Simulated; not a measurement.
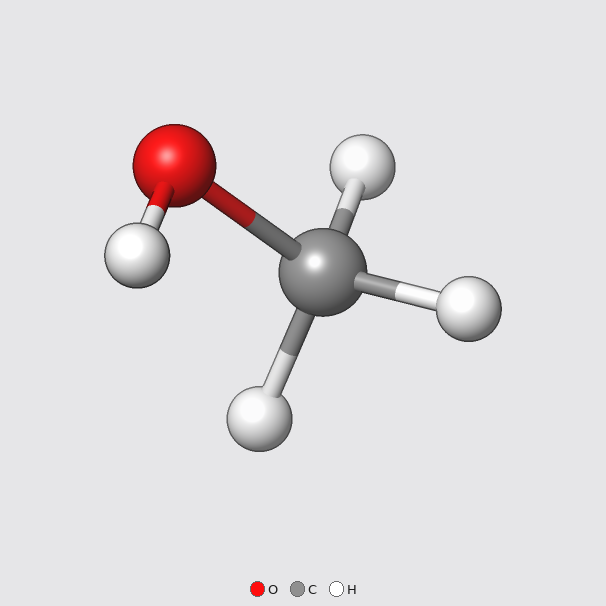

Computed geometry: PBE0-D4/def2-TZVP optimisation. Properties computed with RKS PBE0-D4/def2-TZVP.

What does the calculation give?

The species is CH4O.
- dipole moment: 1.67 D
- harmonic zero-point energy: 135.0 kJ/mol

A run of the PBE0-D4/def2-TZVP vibrational analysis behind this (6 atoms in its input) took 11 s of wall time on 4 threads of Arm Neoverse V1. The host was shared, and the program was a development build.
